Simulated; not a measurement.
Single-point calculation of CHClFNOSi (charge +1)

System: CHClFNOSi, charge +1, multiplicity 2.
Method: HF/3-21G, UHF.

The geometry was optimised with HF/3-21G.

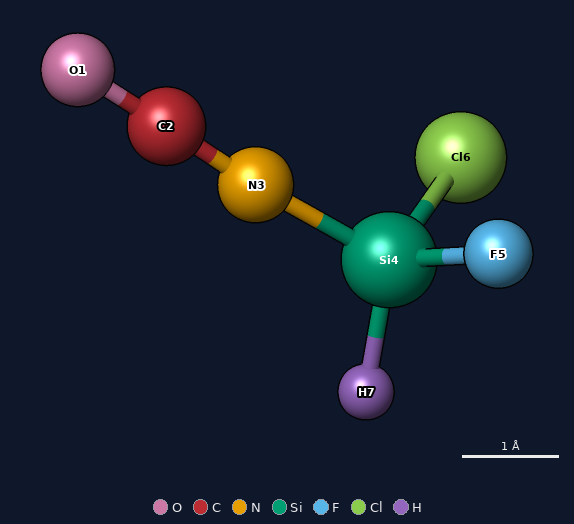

Figure 1. The structure as given in the input (ball-and-stick view, seen at a tilt; atoms are numbered from 1 in the order of the input). Bond lengths as drawn: Cl–Si 2.14 Å, C–N 1.18 Å, C–O 1.16 Å, F–Si 1.61 Å, H–Si 1.45 Å and N–Si 1.69 Å.

**The input**
```yaml
crystal:
  periodic: [false, false, false]
  atoms:
    - {symbol: O, position_ang: [0.880908, -2.529691, 1.488003]}
    - {symbol: C, position_ang: [0.528946, -1.603646, 0.880649]}
    - {symbol: N, position_ang: [0.156999, -0.670483, 0.258263]}
    - {symbol: Si, position_ang: [-0.282585, 0.719524, -0.591141]}
    - {symbol: F, position_ang: [0.969264, 1.236481, -1.468546]}
    - {symbol: Cl, position_ang: [-0.747020, 2.259164, 0.827290]}
    - {symbol: H, position_ang: [-1.445312, 0.520452, -1.440218]}
basis:
  gaussian: {orbitals: 3-21G.json}
total_charge: 1
magnetization: {spin_polarized: true, initial_magnetization: 1}
hamiltonian: {xc: hf}
```

Run as:
```bash
dft run in.yaml --threads 1 --pin off --max-ram 3480MiB --events-out events.jsonl --progress --plain --runs-dir runs
```

**Log**
```
Functional definition: HF
  name "HF"
  exchange = exact_x
  correlation = 0
733 factors; integrals over basis functions are off by at most 2.4e-4 eV
mean field evaluation 1: about -27481.5392 eV, gradient 3.7e1 eV
mean field evaluation 2: about -27481.6672 eV, gradient 3.7e1 eV
mean field evaluation 4: about -27487.1368 eV, gradient 4.4e0 eV
mean field evaluation 8: about -27487.3294 eV, gradient 9.6e-1 eV
mean field evaluation 16: about -27487.9176 eV, gradient 8.0e-1 eV
mean field evaluation 32: about -27487.9431 eV, gradient 3.4e-6 eV
mean field evaluation 64: about -27487.9227 eV, gradient 1.5e-1 eV
mean field evaluation 96: about -27486.6946 eV, gradient 2.6e0 eV
mean field evaluation 128: about -27488.4654 eV, gradient 3.3e-1 eV
mean field evaluation 160: about -27488.5018 eV, gradient 7.3e-2 eV
mean field evaluation 192: about -27482.6002 eV, gradient 3.3e1 eV
mean field evaluation 224: about -27487.4537 eV, gradient 5.0e0 eV
mean field evaluation 256: about -27488.4871 eV, gradient 9.5e-2 eV
mean field evaluation 288: about -27487.6478 eV, gradient 6.3e0 eV
mean field evaluation 320: about -27481.5395 eV, gradient 3.7e1 eV
mean field evaluation 352: about -27487.9172 eV, gradient 1.1e-1 eV
mean field -27488.51912332 eV, -1010.1844453947 hartree, gradient 2.3e-6 eV, S^2 0.919712; 6 other end points of the search recorded, 0 dependent functions left out
reference -27488.51912332 eV, -1010.1844453947 hartree; 31, 30 occupied and 33, 34 virtual orbitals, 733 factors
Total energy: -27488.51912332 eV, -1010.1844453947 hartree
```

**Results in brief**

```csv
quantity,value
outcome,converged
total energy,−1010.184445 hartree
basis functions,64
⟨S²⟩,0.920
SCF solution under orbital rotations,stable
hardware,"1 thread of Arm Neoverse V2, 112 GiB of memory available, shared host"
wall time,8.4 s
peak memory,0.17 GiB
```

**Remarks**

⟨S²⟩ is 0.92 against 0.75 for a pure state: the solution is spin-contaminated.
